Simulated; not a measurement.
## Electronic structure of C2H10AlClOSi in real space

The calculation's input:

```
crystal:
  periodic: [false, false, false]
  atoms:
    - symbol: C
      position_ang: [2.417054, -0.770386, -2.803091]
    - symbol: C
      position_ang: [1.784908, 1.999177, -0.073613]
    - symbol: Al
      position_ang: [1.334843, 0.244405, 0.661429]
    - symbol: Cl
      position_ang: [3.012691, -1.130754, 0.754182]
    - symbol: O
      position_ang: [0.357825, -0.707755, -0.764522]
    - symbol: Si
      position_ang: [1.020217, -1.707384, -2.029864]
    - symbol: H
      position_ang: [3.238251, -0.655284, -2.080682]
    - symbol: H
      position_ang: [2.085624, 0.223727, -3.137978]
    - symbol: H
      position_ang: [2.791339, -1.325995, -3.677428]
    - symbol: H
      position_ang: [1.397109, -3.020358, -1.447943]
    - symbol: H
      position_ang: [-0.139555, -1.890271, -2.951396]
    - symbol: H
      position_ang: [-0.539768, -0.925410, -0.479193]
    - symbol: H
      position_ang: [0.241139, 0.052783, 1.809904]
    - symbol: H
      position_ang: [2.333428, 2.603824, 0.668593]
    - symbol: H
      position_ang: [0.886975, 2.575545, -0.354404]
    - symbol: H
      position_ang: [2.430964, 1.928069, -0.964339]
basis:
  gaussian: {orbitals: def2-SVPD}
hamiltonian: {xc: {name: PBE0}}
output: {forces: true, orbitals: {seedname: orbitals}}
```

Command:

```sh
dft run input.yaml --threads 2 --pin off --max-ram 6090MiB --events-out events.jsonl --progress --plain --runs-dir runs
```

Geometry: PBE0-D4/def2-SVP.

Theory: isolated molecule in a Gaussian basis; Kohn-Sham density functional theory, functional PBE0.

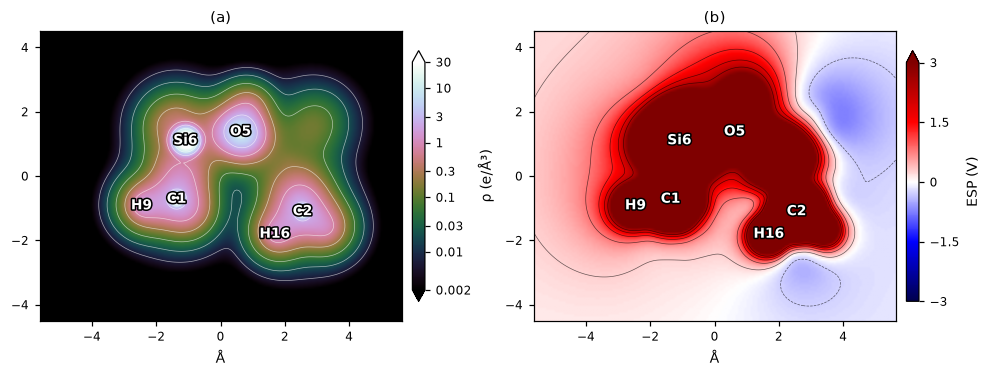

Figure 1. (a) electron density; (b) molecular electrostatic potential on the plane of atoms Si6, C1 and H9.

What does the map show?

- Atoms in the plane: C, O, Si and H.
- Si–O (1.74 Å): ρ at the midpoint is about 0.89 e/Å³.
- C–Si (1.85 Å): ρ at the midpoint is about 1 e/Å³.
- C–H (1.10 Å): ρ at the midpoint is about 1.8 e/Å³.
- In this plane, outside the dense part of the molecule, the potential is most negative (−0.7 V) near H13, which lies off the plane.

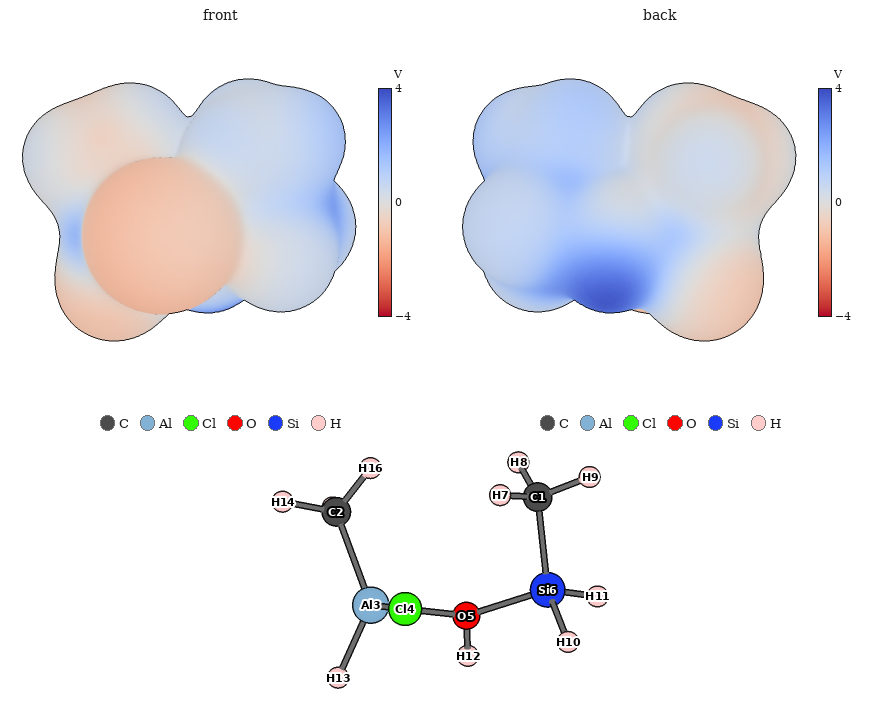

Figure 2. The electrostatic potential painted on the density surface at 0.002 e/bohr³, seen from the front and from behind; red is negative and blue positive. The bare structure is drawn below in the same view.

Describe the electrostatic potential map.

The most negative region (about −1.2 V) lies over Cl4, the most positive (about +3.6 V) over H12.

How polar is the molecule by this calculation?

Its dipole moment is 4.88 D.

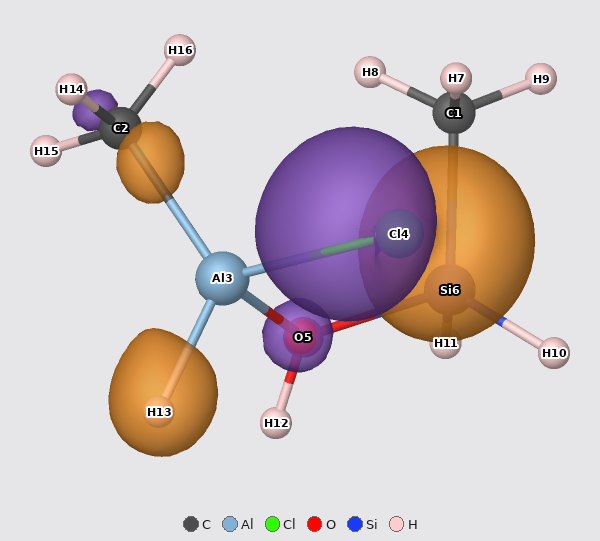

Figure 3. The HOMO−1 at ±0.15 Å⁻³ᐟ² (orange and purple are the two phases), seen at a tilt.

What is the character of this orbital?

By Hirshfeld shares it lies mainly on Cl4 (about 70 %), Al3 (about 10 %) and H13 (about 5 %); largely a lone pair of Cl4. Its energy is −8.42 eV.

Time and hardware: the run behind this (16 atoms in its input) took 7.8 s (wall time) on 2 threads of Intel Xeon 6975P-C (Granite Rapids). The host was shared, and the program was a development build.
